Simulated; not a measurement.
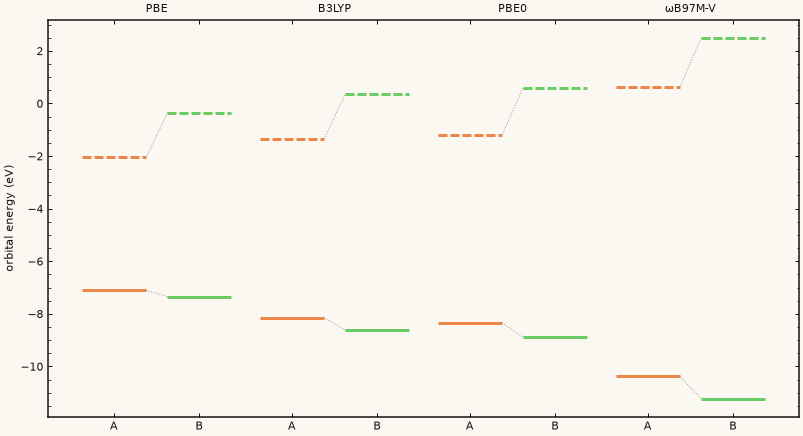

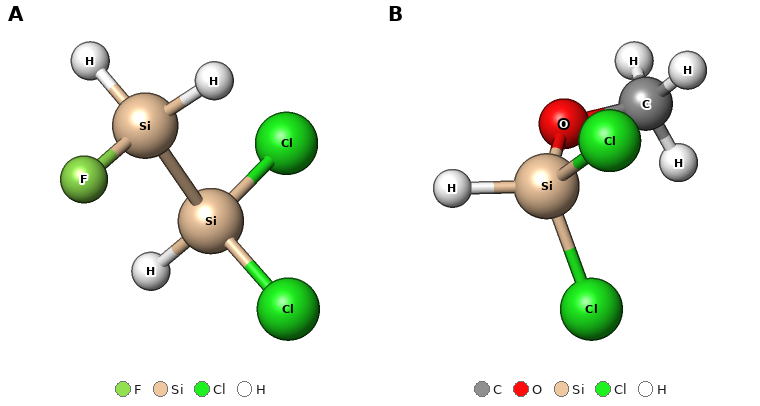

One change: A, Si₂H₃Cl₂F (SMILES F[SiH2][SiH](Cl)Cl), becomes B, CH₄Cl₂OSi (SMILES CO[SiH](Cl)Cl). SiH₂F (bound through Si) on Si is replaced by CH₃O (bound through O). HOMO (solid) and LUMO (dashed) computed in def2-TZVPP at PBE0-D4/def2-TZVP geometries, both minima by their frequencies, gas phase. Empty levels above zero depend strongly on the basis.

Q: What does the change do to HOMO and LUMO?

A: PBE: the HOMO falls by 0.24 eV, the LUMO rises by 1.69 eV, and the separation goes from 5.05 to 6.98 eV. B3LYP: the HOMO falls by 0.48 eV, the LUMO rises by 1.73 eV, and the separation goes from 6.78 to 8.99 eV. PBE0: the HOMO falls by 0.55 eV, the LUMO rises by 1.81 eV, and the separation goes from 7.14 to 9.49 eV. ωB97M-V: the HOMO falls by 0.84 eV, the LUMO rises by 1.88 eV, and the separation goes from 11.00 to 13.71 eV.

Q: Do the functionals agree on the effect?

A: They agree on the direction for both levels; the HOMO shift lies between −0.84 and −0.24 eV and the LUMO shift between 1.69 and 1.88 eV, while the separations themselves differ by up to 6.7 eV between functionals.

Known limits of this run: one conformer of each flexible molecule.
